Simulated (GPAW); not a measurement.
# Sc2CCl2 MXene monolayer: simulated STM images

Aim: Tersoff-Hamann images of Sc2CCl2 MXene monolayer at several biases.

Calculated with GPAW 26.7.0; GPAW, PAW setups; layer in a repeated cell with vacuum, relaxation of atoms and in-plane cell, in the first sound run; inputs show where later runs differ.

## Step 1: The structure

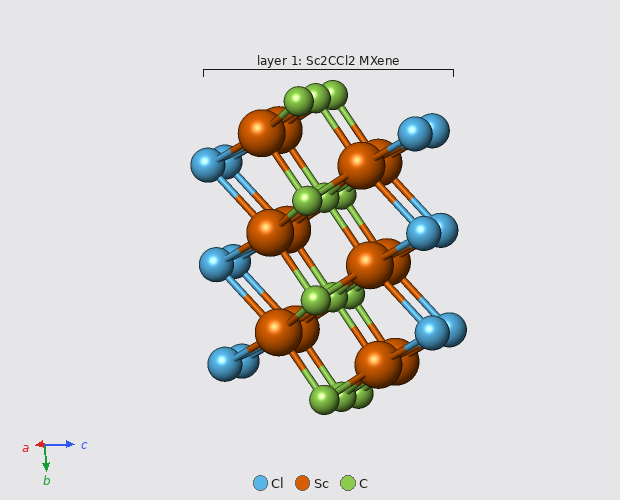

The cell as given, from the side, with the c axis across the page (chlorine blue, scandium orange, carbon green). 2×3×1 cells are drawn. Some periodic images of atoms are drawn too.

The cell holds 5 atoms: 2 Cl, 2 Sc and 1 C. Cell: a = 3.226 Å, b = 3.226 Å, c = 24.029 Å, α = 90.0°, β = 90.0°, γ = 120.0°. Vacuum lies along c.

## Step 2: Relaxing the atoms

The atoms are relaxed first, since the surface dipole, and with it the work function, follows the positions of the outer layers.

run.py

```python
import json
import numpy as np
from ase import Atoms
from ase.filters import FrechetCellFilter
from ase.optimize import BFGS
from gpaw import GPAW, PW

slab = Atoms(
    ['Cl', 'Sc', 'C', 'Sc', 'Cl'],
    positions=[
        [-0.00000, 1.86258, 9.00000],
        [1.61304, 0.93129, 10.74164],
        [0.00000, 0.00000, 12.01456],
        [-0.00000, 1.86258, 13.28749],
        [1.61304, 0.93129, 15.02913]],
    cell=[[3.22608, 0.0, 0.0], [-1.61304, 2.79387, 0.0], [0.0, 0.0, 24.0291]],
    pbc=[True, True, True])

slab.calc = GPAW(mode=PW(600), xc='PBE', kpts={'size': (12, 12, 1), 'gamma': True},
                 occupations={'name': 'fermi-dirac', 'width': 0.05}, nbands='160%',
                 convergence={'density': 1e-05}, maxiter=200,
                 symmetry={'tolerance': 1e-3}, txt='slab.txt')
result = {}
# The in-plane cell is free; stress needs a cell that repeats along all three vectors
path = []
opt = BFGS(FrechetCellFilter(slab, mask=[1, 1, 0, 0, 0, 1]), maxstep=0.2)
opt.attach(lambda: path.append((slab.get_potential_energy(), slab.positions.tolist(), slab.get_forces().tolist())))
result['relaxed'] = bool(opt.run(fmax=0.02, steps=45))
result['path'] = path
result['cell'] = slab.cell.tolist()
print('in-plane lattice', slab.cell.cellpar().round(4)[[0, 1, 5]])
energy = slab.get_potential_energy()
fermi = slab.calc.get_fermi_level()
v = slab.calc.get_electrostatic_potential().mean((0, 1)) - fermi
n = slab.calc.get_pseudo_density().mean((0, 1))
L = slab.cell[2, 2]
z = np.arange(len(v)) * L / len(v)
low, high = slab.positions[:, 2].min(), slab.positions[:, 2].max()
below, above = np.interp([low - 6.8, high + 6.8], z, v)
slopes = [np.interp(x, z, np.gradient(v, z)) for x in (low - 6.8, high + 6.8)]
eps = np.array([[slab.calc.get_eigenvalues(k, s) for k in range(len(slab.calc.get_ibz_k_points()))]
                for s in range(slab.calc.get_number_of_spins())]) - fermi
top, bottom = eps[eps < 0].max(), eps[eps > 0].min()
dipole = slab.get_dipole_moment()[2]
print(f'energy {energy:.4f} eV, Fermi level {fermi:.4f} eV, dipole {dipole:.5f} e A')
print(f'potential 6.8 A off the faces, from the Fermi level: lower {below:.4f} eV, upper {above:.4f} eV')
print(f'slope of the potential there: lower {slopes[0]:.5f}, upper {slopes[1]:.5f} eV/A')
print(f'nearest levels on the mesh: {top:.4f} and {bottom:.4f} eV')
print('magnetic moment', round(slab.get_magnetic_moment(), 3))
result.update(energy=energy, fermi=fermi, dipole=dipole, below=below, above=above, slopes=slopes, edges=[top, bottom],
              z=z.tolist(), v=v.tolist(), n=n.tolist(), positions=slab.positions.tolist(),
              forces=slab.get_forces(apply_constraint=False).tolist(), moments=slab.get_magnetic_moments().tolist())
json.dump(result, open('result.json', 'w'))
```

Started as:

```
$ OMP_NUM_THREADS=1 OPENBLAS_NUM_THREADS=1 python run.py
```

The program printed:

```text
Step          Energy          fmax
BFGS:    0      -29.480005        1.664522
BFGS:    1      -29.556620        1.514942
BFGS:    2      -29.935275        0.427142
BFGS:    3      -29.971008        0.465278
BFGS:    4      -29.979546        0.420578
BFGS:    5      -29.995138        0.261341
BFGS:    6      -30.005836        0.289004
BFGS:    7      -30.012050        0.265140
BFGS:    8      -30.014639        0.142701
BFGS:    9      -30.015370        0.035044
BFGS:   10      -30.015501        0.006144
in-plane lattice [  3.4416   3.4416 120.    ]
energy -30.0155 eV, Fermi level -1.5183 eV, dipole 0.00046 e A
potential 6.8 A off the faces, from the Fermi level: lower 5.5151 eV, upper 5.5137 eV
slope of the potential there: lower 0.00033, upper 0.00029 eV/A
nearest levels on the mesh: -0.4484 and 0.4443 eV
magnetic moment 0.0
```

Elapsed: 15 min, on 1 thread of Arm Neoverse V1, shared host; peak memory 0.52 GiB.

Numbers from this step:

| Quantity | Value |
| --- | --- |
| dipole along the normal | 4.60e-4 e·Å |
| levels nearest the Fermi level on the mesh | -0.4484, 0.4443 eV from the Fermi level |

The electrostatic potential energy of an electron (without an applied field's), less the Fermi level, planar mean oscillates, so the rows of the table below give means over windows of 1.72 Å about each position, cut where the curve ends. Its maxima inside the range that stand out by 2 % of the span (Å: eV): 9.9: -2.69, 11.6: -4.10, 12.4: -4.10, 14.2: -2.70. Its minima: 9.1: -15.4, 10.8: -12.7, 12.0: -8.13, 13.2: -12.7, 14.9: -15.4.

Table of electrostatic potential energy of an electron (without an applied field's), less the Fermi level, planar mean by z; means over each step:

```csv
z (Å),"electrostatic potential energy of an electron (without an applied field's), less the Fermi level, planar mean (eV)"
0.86,5.51
2.58,5.52
4.30,5.52
6.02,5.51
7.74,4.21
9.46,-7.54
11.18,-8.24
12.90,-8.20
14.62,-7.39
16.34,4.41
18.06,5.51
19.78,5.51
21.50,5.51
23.22,5.51
```

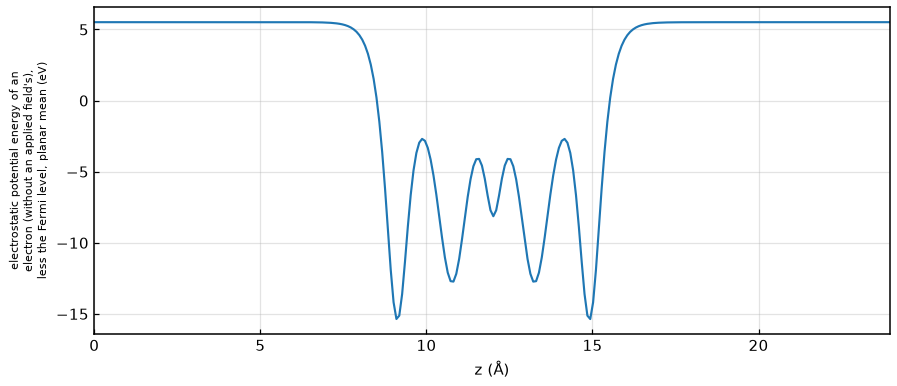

Electrostatic potential energy of an electron (without an applied field's), less the Fermi level, planar mean against z.

The pseudo valence density, planar mean oscillates, so the rows of the table below give means over windows of 1.37 Å about each position, cut where the curve ends. Its maxima inside the range that stand out by 2 % of the span (Å: e/Å³): 9.4: 0.487, 10.8: 1.11, 12.0: 0.434, 13.2: 1.11, 14.6: 0.487. Its minima: 10.0: 0.288, 11.5: 0.410, 12.5: 0.410, 14.1: 0.288.

Table of pseudo valence density, planar mean by z; means over each step:

```csv
z (Å),"pseudo valence density, planar mean (e/Å³)"
4.79,2.9e-6
6.17,2.7e-4
7.54,0.0298
8.91,0.389
10.28,0.600
11.65,0.502
13.02,0.714
14.39,0.403
15.76,0.204
17.12,0.00345
18.50,3.4e-5
```

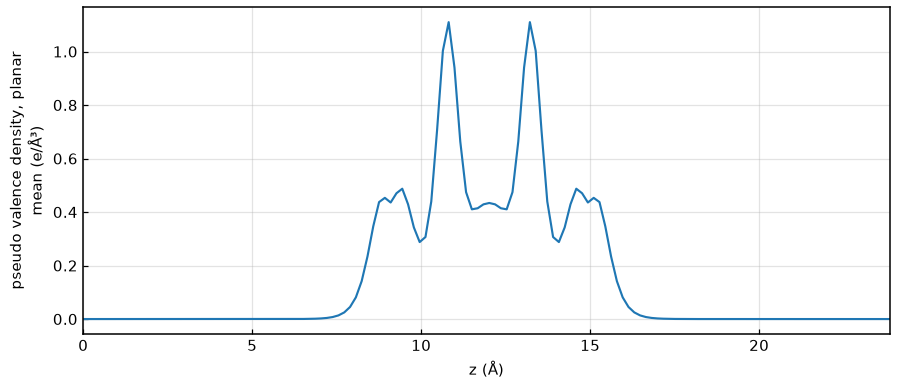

Pseudo valence density, planar mean, plotted against z.

The relaxation lowered the energy of the cell by 0.536 eV (energies extrapolated to zero smearing; the optimiser's log prints free energies). The largest force left on a free atom is 0.0033 eV/Å.

## Step 3: Plane waves, PBE

With the geometry fixed, the planar mean of the potential gives the vacuum level on each side.

This step: GPAW, PAW setups; slab in vacuum (GPAW 26.7.0).

The cell differs from the one that the last finished run ended in (c 24.029 → 23.800 Å).

run.py

```python
import json
import numpy as np
from ase import Atoms
from ase.dft.stm import STM
from gpaw import GPAW, PW

slab = Atoms(
    ['Cl', 'Sc', 'C', 'Sc', 'Cl'],
    positions=[
        [-0.00000, 1.98702, 9.00000],
        [1.72081, 0.99351, 10.67011],
        [0.00000, 0.00000, 11.90014],
        [-0.00000, 1.98702, 13.13018],
        [1.72081, 0.99351, 14.80029]],
    cell=[[3.44162, -0.0, 0.0], [-1.72081, 2.98053, 0.0], [0.0, 0.0, 23.8003]],
    pbc=[True, True, False])

slab.calc = GPAW(mode=PW(500), xc='PBE', kpts={'size': (12, 12, 1), 'gamma': True},
                 occupations={'name': 'fermi-dirac', 'width': 0.05}, nbands='160%',
                 convergence={'density': 1e-05}, maxiter=200,
                 poissonsolver={'dipolelayer': 'xy'},
                 symmetry={'tolerance': 1e-3}, txt='slab.txt')
result = {}
energy = slab.get_potential_energy()
fermi = slab.calc.get_fermi_level()
v = slab.calc.get_electrostatic_potential().mean((0, 1)) - fermi
n = slab.calc.get_pseudo_density().mean((0, 1))
L = slab.cell[2, 2]
z = np.arange(len(v)) * L / len(v)
low, high = slab.positions[:, 2].min(), slab.positions[:, 2].max()
below, above = np.interp([low - 6.8, high + 6.8], z, v)
slopes = [np.interp(x, z, np.gradient(v, z)) for x in (low - 6.8, high + 6.8)]
eps = np.array([[slab.calc.get_eigenvalues(k, s) for k in range(len(slab.calc.get_ibz_k_points()))]
                for s in range(slab.calc.get_number_of_spins())]) - fermi
top, bottom = eps[eps < 0].max(), eps[eps > 0].min()
dipole = slab.get_dipole_moment()[2]
print(f'energy {energy:.4f} eV, Fermi level {fermi:.4f} eV, dipole {dipole:.5f} e A')
print(f'potential 6.8 A off the faces, from the Fermi level: lower {below:.4f} eV, upper {above:.4f} eV')
print(f'slope of the potential there: lower {slopes[0]:.5f}, upper {slopes[1]:.5f} eV/A')
print(f'nearest levels on the mesh: {top:.4f} and {bottom:.4f} eV')
print('magnetic moment', round(slab.get_magnetic_moment(), 3))
result.update(energy=energy, fermi=fermi, dipole=dipole, below=below, above=above, slopes=slopes, edges=[top, bottom],
              z=z.tolist(), v=v.tolist(), n=n.tolist(), positions=slab.positions.tolist(),
              forces=slab.get_forces(apply_constraint=False).tolist(), moments=slab.get_magnetic_moments().tolist())

# Images need the states of the whole zone, up to time reversal
slab.calc = slab.calc.fixed_density(symmetry={'point_group': False}, txt='states.txt', nbands='220%',
                                    convergence={'bands': 'CBM+0.8'})
stm = STM(slab)
result['stm'] = []
for bias in [-0.5, 0.5]:
    height = high + 3.5
    current = stm.get_averaged_current(bias, height)
    x, y, h = stm.scan(bias, current)
    i, f = divmod(height / L * stm.ldos.shape[2], 1)
    I = abs((1 - f) * stm.ldos[:, :, int(i)] + f * stm.ldos[:, :, int(i) + 1])
    print(f'bias {bias} V: mean current at 3.5 A {current:.4e}, corrugation {np.ptp(h):.4f} A')
    result['stm'].append(dict(bias=bias, current=current, h=(h - high).tolist(), I=I.tolist()))
json.dump(result, open('result.json', 'w'))
```

The program printed:

```text
energy -29.9881 eV, Fermi level -1.4801 eV, dipole -0.00013 e A
potential 6.8 A off the faces, from the Fermi level: lower 5.5133 eV, upper 5.5162 eV
slope of the potential there: lower 0.00004, upper -0.00004 eV/A
nearest levels on the mesh: -0.4484 and 0.4444 eV
magnetic moment 0.0
bias -0.5 V: mean current at 3.5 A 1.1131e-10, corrugation 22.4907 A
bias 0.5 V: mean current at 3.5 A 1.5834e-08, corrugation 0.8303 A
```

Run time: 7.3 min. Hardware: 1 thread; peak memory 0.79 GiB.

This step gave:

```yaml
dipole_along_the_normal: -1.33e-4 e·Å
levels_nearest_the_fermi_level_on_the_mesh: -0.4484, 0.4444 eV from the Fermi level
upper_work_function: 5.516 eV
lower_work_function: 5.513 eV
corrugation_0p5: 0.8303 Å
upper_ionisation_energy: 5.965 eV
```

The electrostatic potential energy of an electron (without an applied field's), less the Fermi level, planar mean oscillates, so the rows of the table below give means over windows of 1.62 Å about each position, cut where the curve ends. Its maxima inside the range that stand out by 2 % of the span (Å: eV): 9.8: -2.73, 11.4: -4.05, 12.4: -4.05, 14.0: -2.73. Its minima: 9.0: -15.3, 10.7: -12.8, 11.9: -8.13, 13.1: -12.8, 14.8: -15.3.

The electrostatic potential energy of an electron (without an applied field's), less the Fermi level, planar mean by z; means over each step:

```csv
z (Å),"electrostatic potential energy of an electron (without an applied field's), less the Fermi level, planar mean (eV)"
0.81,5.51
2.43,5.51
4.05,5.51
5.67,5.51
7.29,5.14
8.91,-6.48
10.53,-7.90
12.15,-6.27
13.77,-7.44
15.39,-3.18
17.01,5.45
18.63,5.52
20.25,5.52
21.87,5.52
23.49,5.52
```

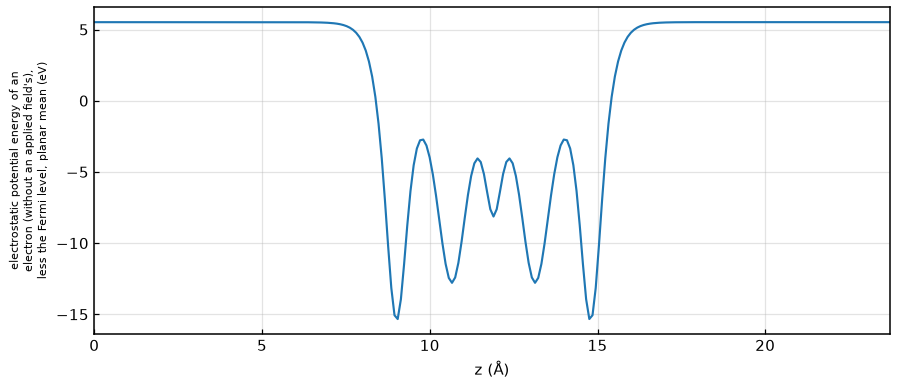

Electrostatic potential energy of an electron (without an applied field's), less the Fermi level, planar mean against z.

The pseudo valence density, planar mean oscillates, so the rows of the table below give means over windows of 1.33 Å about each position, cut where the curve ends. Its maxima inside the range that stand out by 2 % of the span (Å: e/Å³): 9.3: 0.487, 10.7: 1.11, 11.8: 0.432, 13.1: 1.11, 14.5: 0.487. Its minima: 9.9: 0.284, 11.4: 0.408, 12.4: 0.408, 13.9: 0.284.

The pseudo valence density, planar mean by z; means over each step:

```csv
z (Å),"pseudo valence density, planar mean (e/Å³)"
4.66,2.6e-6
5.99,2.1e-4
7.32,0.0202
8.64,0.354
9.98,0.516
11.30,0.599
12.64,0.660
13.96,0.459
15.30,0.311
16.62,0.0127
17.95,1.3e-4
19.29,1.7e-6
```

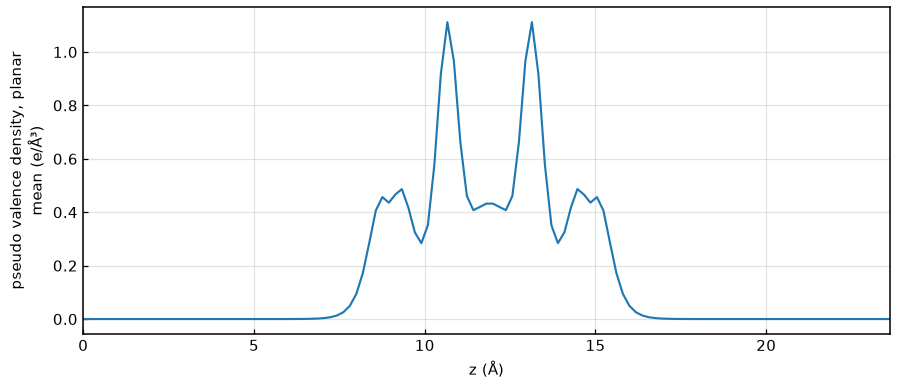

Pseudo valence density, planar mean against z.

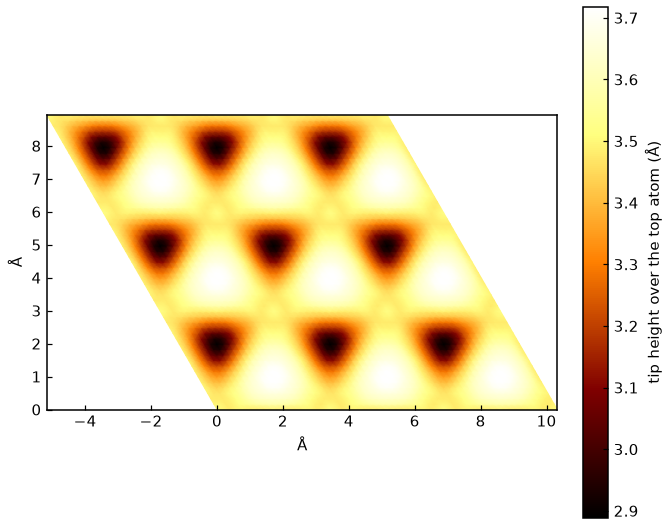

Tip height over the top atom over a1 and a2. Sample bias 0.5 V, constant current at the mean current 3.5 Å over the top atom. The cell is repeated, with its origin at the lower left corner.

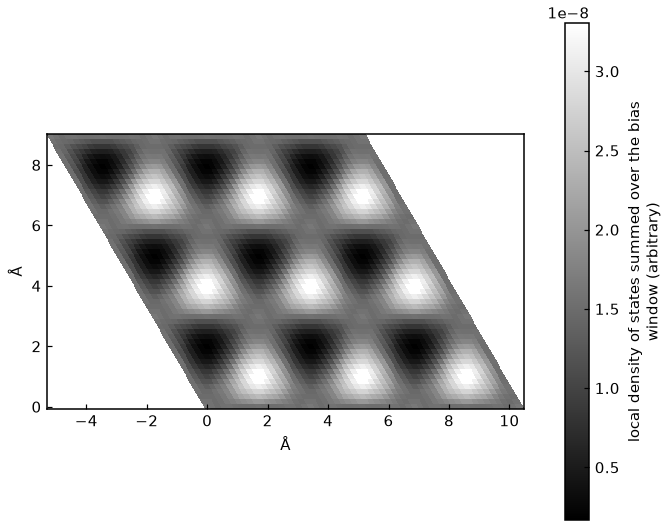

Local density of states summed over the bias window over a1 and a2. Sample bias 0.5 V, constant height 3.5 Å over the top atom. The cell is repeated, with its origin at the lower left corner.

The layer is gapped, so the Fermi level lies somewhere inside the gap, set by smearing and numerics, and these work functions are no property of the material; the band edges below the vacuum level are. The potential is flat to 4.2e-5 eV/Å where it is read, so the vacuum is wide enough. At -0.5 V the search found no usable constant-current contour near the set height, so the printed corrugation is no image; it is left out.

## Step 4: A changed run

One more run, with changed settings.

run.py, as its differences from that of step 3:

```diff
@@ -3,3 +3,2 @@
 from ase import Atoms
-from ase.dft.stm import STM
 from gpaw import GPAW, PW
@@ -17,5 +16,5 @@
 
-slab.calc = GPAW(mode=PW(500), xc='PBE', kpts={'size': (12, 12, 1), 'gamma': True},
+slab.calc = GPAW(mode=PW(500), xc='PBE', kpts={'size': (1, 1, 1), 'gamma': True},
                  occupations={'name': 'fermi-dirac', 'width': 0.05}, nbands='160%',
-                 convergence={'density': 1e-05}, maxiter=200,
+                 convergence={'density': 1e-05}, maxiter=100,
                  poissonsolver={'dipolelayer': 'xy'},
@@ -44,16 +43,2 @@
               forces=slab.get_forces(apply_constraint=False).tolist(), moments=slab.get_magnetic_moments().tolist())
-
-# Images need the states of the whole zone, up to time reversal
-slab.calc = slab.calc.fixed_density(symmetry={'point_group': False}, txt='states.txt', nbands='220%',
-                                    convergence={'bands': 'CBM+0.8'})
-stm = STM(slab)
-result['stm'] = []
-for bias in [-0.5, 0.5]:
-    height = high + 3.5
-    current = stm.get_averaged_current(bias, height)
-    x, y, h = stm.scan(bias, current)
-    i, f = divmod(height / L * stm.ldos.shape[2], 1)
-    I = abs((1 - f) * stm.ldos[:, :, int(i)] + f * stm.ldos[:, :, int(i) + 1])
-    print(f'bias {bias} V: mean current at 3.5 A {current:.4e}, corrugation {np.ptp(h):.4f} A')
-    result['stm'].append(dict(bias=bias, current=current, h=(h - high).tolist(), I=I.tolist()))
 json.dump(result, open('result.json', 'w'))
```

The program printed:

```text
energy -20.8056 eV, Fermi level -1.2206 eV, dipole -0.00013 e A
potential 6.8 A off the faces, from the Fermi level: lower 5.5955 eV, upper 5.5984 eV
slope of the potential there: lower 0.00004, upper -0.00004 eV/A
nearest levels on the mesh: -1.2638 and 1.2110 eV
magnetic moment 0.0
```

Run time: 7 s. Hardware: 1 thread; peak memory 0.2 GiB.

The run finished. A setting was moved off its sound value on purpose, so it serves as a test and not as the result.

The fault put into the input: one k-point (kpts = [1, 1]).

Side by side:

```csv
quantity,this run,sound run,difference
upper work function (eV),5.5984,5.5162,0.0822
lower work function (eV),5.5955,5.5133,0.0822
upper ionisation energy (eV),6.8622,5.9646,0.898
```

One result that differs is the upper ionisation energy, 6.86 eV against 5.96 eV.

## Step 5: Summary of results

```
work function, both faces (Fermi level placed in the gap by the smearing)        : 5.52 eV
ionisation energy from the upper face (highest filled level on the mesh)         : 5.96 eV
electron affinity from the upper face (lowest empty Kohn-Sham level on the mesh) : 5.07 eV
dipole along the normal                                                          : -1.3e-4 e Å
corrugation at 0.5 V                                                             : 0.830 Å
```

In words: At 0.5 V the tip height varies by 0.83 Å over the cell. Negative sample bias images filled states, positive bias empty ones. The levels nearest the Fermi level on the mesh lie 0.893 eV apart, so the slab is gapped there: the smearing puts the Fermi level inside the gap, and from either face the ionisation energy is the work function plus 0.45 eV. Both are Kohn-Sham levels on the mesh, and semilocal gaps are too small, so the affinity tends to come out too large and the ionisation energy too small. The images are of Tersoff-Hamann type: an s-wave tip, no tip-sample forces, heights closer than in a microscope. The starting lattice was a guess from atomic radii; the relaxation moved it by 7 %. Biases count from a Fermi level whose place in the gap is arbitrary, so only their reach past the band edges has a meaning. The layer's cell and atoms come from the relaxation; spin-orbit coupling and temperature are left out.

[Logs are printed without paths, hosts, clocks, repeated set-up lines and the standing remarks that a program may print on its own settings, such as how far it seeks lower states.]

[Hosts, paths, dates, database ids (printed as entryN), source tags and the programs' standing remarks are cut or masked in the printed files.]
